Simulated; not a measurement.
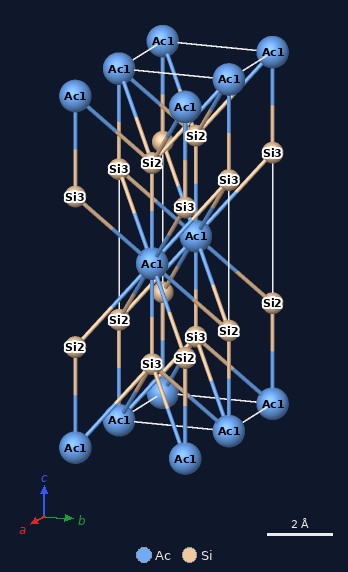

A crystal of AcSi₂ (built on the MoSi2 type) (coarse preliminary run), before the relaxation. A ball-and-stick model of the conventional cell (2 times the calculation's cell), repeated 2 × 1 × 1 with one cell outlined, seen slightly off an axis. Lengths and directions refer to the drawn axes.

Case: volume 24.982 Å^3/atom.

These are results of an electronic-structure code, DFT PBEsol, scalar-relativistic, plane waves, PAW, not measurements.

The input:
```yaml
crystal:
  lattice:
    - [-1.8270985327, 1.8270985327, 5.6125682139]
    - [1.8270985327, -1.8270985327, 5.6125682139]
    - [1.8270985327, 1.8270985327, -5.6125682139]
  atoms:
    - { symbol: Ac, position: [0.0, 0.0, 0.0] }
    - { symbol: Si, position: [0.2858969915, 0.2858969915, 0.0] }
    - { symbol: Si, position: [0.7141030085, 0.7141030085, 0.0] }
basis:
  ecutwfc: 600
  ecutrho_ratio: 5
kpoints:
  mp_grid: { grid: [6, 6, 6] }
hamiltonian:
  xc: pbesol
scf:
  occupations: { method: gaussian, width: 0.05 }
output:
  forces: true
  stress: true
  eigenvalues: true
relax:
  f_tol: 0.04
  max_steps: 40
  cell: { stress_tol: 0.4, fix: [volume] }
```

Predict the outcome.

The largest moves relative to the cell, 0.016 Å, are those of Si2 and Si3. Si2 goes along +c. Ac stays in place. The drawn cell changes at constant volume: a = b 3.654 → 3.644 Å (−0.3 %), c 11.225 → 11.288 Å (+0.6 %). Some distances before and after: Ac1–Si2 3.209 → 3.243 Å, Ac1–Si2 (another image) 3.529 → 3.522 Å. The space group stays I4/mmm (No. 139). The energy falls by 1.2 meV per atom in 2 accepted moves (3 points after the start). Largest force component: 0.11 eV/Å at the start, 0.0077 eV/Å at the end. The pressure goes from −6.92 to −7.19 GPa. The SCF was repeated once at an unchanged geometry on a basis and grid sized afresh for the cell, which shifted the energy by less than 0.05 meV per atom at most.

Step by step:

| step | E − E(0), meV/atom | largest force component, eV/Å | pressure, GPa | note |
| --- | --- | --- | --- | --- |
| 0 | 0.00 | 0.1129 | -6.92 |  |
| 1 | -0.95 | 0.0513 | -7.31 |  |
| 2 | -1.19 | 0.0077 | -7.19 |  |
| 3 | -1.19 | 0.0077 | -7.19 | same geometry, new basis |

Final geometry:

```
Ac Si
1.0
    -1.82202    1.82202    5.64392
     1.82202   -1.82202    5.64392
     1.82202    1.82202   -5.64392
Ac Si
1 2
Direct
  0.00000 0.00000 0.00000
  0.28730 0.28730 0.00000
  0.71270 0.71270 0.00000
```

Timing: a run of the PBEsol fixed-volume relaxation behind this (3 atoms in its input) took 17 s of wall time on 4 threads (processor not recorded). The program was a development build.
